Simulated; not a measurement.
# Pb: which structure wins, scalar-relativistic

Aim: relax Pb in several structures (fcc, bcc, hcp, sc, diamond) and rank them by energy, scalar-relativistic. The runs shown use PAW.

Program: an electronic-structure code. Level of theory: DFT, PBE, PAW with the program's default frozen-core files, scalar-relativistic. These are calculated values, not measurements.

## Step 1: The system as given

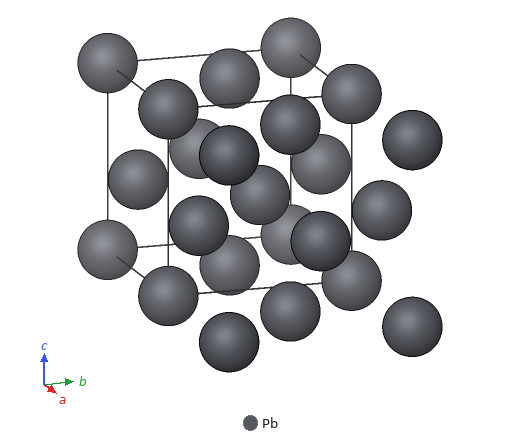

Start, viewed slightly off an axis; lead dark grey. 2×1×1 cells are drawn. Atoms on the faces are drawn again on the opposite ones. The cell drawn here is the conventional one.

Structure file:

```cif
data_structure
_symmetry_space_group_name_H-M 'Fm-3m'
_symmetry_Int_Tables_number 225
_cell_length_a 5.0352
_cell_length_b 5.0352
_cell_length_c 5.0352
_cell_angle_alpha 90.000
_cell_angle_beta 90.000
_cell_angle_gamma 90.000
_cell_volume 127.66
loop_
_atom_site_label
_atom_site_type_symbol
_atom_site_symmetry_multiplicity
_atom_site_Wyckoff_symbol
_atom_site_fract_x
_atom_site_fract_y
_atom_site_fract_z
_atom_site_occupancy
Pb1 Pb 4 a 0.00000 0.00000 0.00000 1
```

The file gives the conventional cell by its symmetry; the runs use the cell typed in the input.

## Step 2: Fcc relaxed, PAW

The input, input.yaml:

```yaml
crystal:
  lattice:
    - [0.0, 2.517582716, 2.517582716]
    - [2.517582716, 0.0, 2.517582716]
    - [2.517582716, 2.517582716, 0.0]
  atoms:
    - { symbol: Pb, position: [0.0, 0.0, 0.0] }
kpoints:
  mp_grid: { grid: [14, 14, 14] }
scf:
  occupations: { method: fermi_dirac, width: 0.05 }
hamiltonian:
  xc: pbe
  pseudopotentials: { kind: paw }
output:
  forces: true
  stress: true
relax:
  f_tol: 0.005
  max_steps: 40
  cell: {}
```

Started as:

```bash
dft run input.yaml --threads 1 --pin off --max-ram 3072MiB --backend cpu --events-out ev --progress --plain --runs-dir out
```

The program printed (excerpt; [...] marks lines left out):

```text
[...]
Pseudopotentials: kind: paw
Pseudopotential: Pb, paw, valence charge 14, recommended cutoff 420 eV (normal)
Functional definition: PBE
[...]
Crystal: 1 atoms, lattice volume = 31.914 Å³
Basis set: ecut = 420 eV, 609 PW (Γ), exchange–correlation on 48×48×48 points (8 copies of the dense FFT grid, shifted against one another)
Bands: 11, of which v1, the nominal top of the filled ones, is band 7 counted from 1 (6 counted from 0)
Symmetry: 48 space group operations
Space group: Fm-3m (ITA 225), of the structure as read, at distance tolerance 3.2e-5 Å
k-points: 104 of 2744
[...]
--- Forces (eV/Å), atoms counted from 1 ---
  atom   1  Pb     0.00000000     0.00000000    -0.00000000
[...]
--- Stress (GPa, compression-positive) ---
        0.011580       0.000000       0.000000
        0.000000       0.011580      -0.000000
        0.000000       0.000000       0.011580
  P = ⅓ Tr σ = 0.0116 GPa (0.116 kbar)
--- Relaxed structure (2 steps of the walk, 2 accepted, 1 SCFs on fresh bases) ---
  F+E_penalty+E_count = -11906.42022122 eV   max|allowed force component| = 0.000e0 eV/Å   (the final SCF, on the basis selected at the relaxed cell)
  cell:  # Å, volume = 32.0162 Å³
    - [1.4267041692107653e-33, 2.5202669214023445, 2.5202669214023445]
    - [2.5202669214023445, 1.070028126908074e-33, 2.5202669214023445]
    - [2.5202669214023445, 2.5202669214023445, 5.09537203289559e-34]
  atoms:
    - { symbol: Pb, position: [0.0, 0.0, 0.0] }
```

It took 4 s on 1 thread of Arm Neoverse V2, shared host; peak memory 0.32 GiB.

The steps of the relaxation:

```
step  energy from step 1 (eV/cell)  largest force component (eV/Å)  pressure (GPa)  volume (Å³)
   1                        0.0000                          0.0000            0.14        31.91
   2                        0.0000                          0.0000            0.01        32.02
   3                        0.0000                          0.0000            0.01        32.02
```

Step 1 is the start. Step 3 repeats the geometry before on a plane-wave basis chosen anew for that cell, so the energy can jump there without any move; the table keeps such jumps.

| input's cell | before | after | change |
| --- | --- | --- | --- |
| a (Å) | 3.560 | 3.564 | +0.1 % |
| b (Å) | 3.560 | 3.564 | +0.1 % |
| c (Å) | 3.560 | 3.564 | +0.1 % |
| volume (Å³/atom) | 31.91 | 32.02 | +0.3 % |

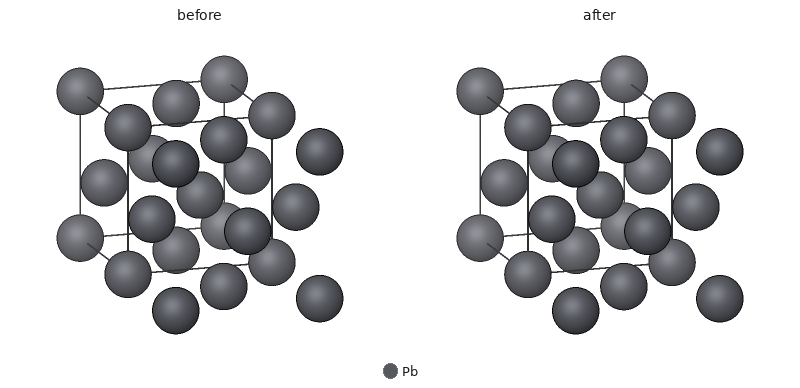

Start (left) and end (right) at the same scale.

## Step 3: Bcc relaxed, PAW

The input, input.yaml:

```yaml
crystal:
  lattice:
    - [-1.9982067259, 1.9982067259, 1.9982067259]
    - [1.9982067259, -1.9982067259, 1.9982067259]
    - [1.9982067259, 1.9982067259, -1.9982067259]
  atoms:
    - { symbol: Pb, position: [0.0, 0.0, 0.0] }
kpoints:
  mp_grid: { grid: [15, 15, 15] }
scf:
  occupations: { method: fermi_dirac, width: 0.05 }
hamiltonian:
  xc: pbe
  pseudopotentials: { kind: paw }
output:
  forces: true
  stress: true
relax:
  f_tol: 0.005
  max_steps: 40
  cell: {}
```

Started as:

```bash
dft run input.yaml --threads 1 --pin off --max-ram 3072MiB --backend cpu --events-out ev --progress --plain --runs-dir out
```

The program printed (excerpt; [...] marks lines left out):

```text
[...]
Pseudopotentials: kind: paw
Pseudopotential: Pb, paw, valence charge 14, recommended cutoff 420 eV (normal)
Functional definition: PBE
[...]
Crystal: 1 atoms, lattice volume = 31.914 Å³
Basis set: ecut = 420 eV, 627 PW (Γ), exchange–correlation on 48×48×48 points (8 copies of the dense FFT grid, shifted against one another)
Bands: 11, of which v1, the nominal top of the filled ones, is band 7 counted from 1 (6 counted from 0)
[...]
--- Relaxed structure (2 steps of the walk, 2 accepted, 1 SCFs on fresh bases) ---
  F+E_penalty+E_count = -11906.37311334 eV   max|allowed force component| = 0.000e0 eV/Å   (the final SCF, on the basis selected at the relaxed cell)
  cell:  # Å, volume = 32.0026 Å³
    - [-2.0000535952018117, 2.0000535952018117, 2.0000535952018117]
    - [2.0000535952018117, -2.0000535952018117, 2.0000535952018117]
    - [2.0000535952018117, 2.0000535952018117, -2.0000535952018117]
  atoms:
    - { symbol: Pb, position: [0.0, 0.0, 0.0] }
```

It took 5.4 s on 1 thread of Arm Neoverse V2, shared host; peak memory 0.32 GiB.

The steps of the relaxation:

```
step  energy from step 1 (eV/cell)  largest force component (eV/Å)  pressure (GPa)  volume (Å³)
   1                        0.0000                          0.0000            0.12        31.91
   2                        0.0000                          0.0000            0.01        32.00
   3                        0.0000                          0.0000            0.01        32.00
```

Step 1 is the start. Step 3 repeats the geometry before on a plane-wave basis chosen anew for that cell, so the energy can jump there without any move; the table keeps such jumps.

| input's cell | before | after | change |
| --- | --- | --- | --- |
| a (Å) | 3.461 | 3.464 | +0.1 % |
| b (Å) | 3.461 | 3.464 | +0.1 % |
| c (Å) | 3.461 | 3.464 | +0.1 % |
| volume (Å³/atom) | 31.91 | 32.00 | +0.3 % |

(Continued in part 2 of 3.)
